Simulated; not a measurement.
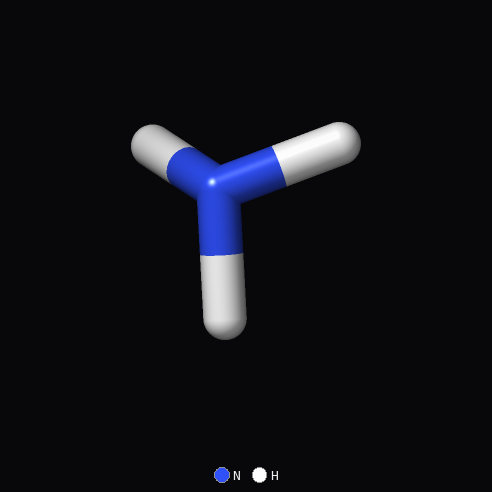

The geometry was computed by an optimisation with PBE0-D4/def2-TZVP. Level of theory: RKS PBE0-D4/def2-TZVP.

Q: Give the harmonic zero-point energy at this level.

A: 90.5 kJ/mol.

Q: Give the dipole moment at this level.

A: 1.69 D.

The PBE0-D4/def2-TZVP vibrational analysis behind this (4 atoms in its input) took 1.4 s of wall time on 4 threads of Arm Neoverse V2. The host was shared, and the program was a development build.
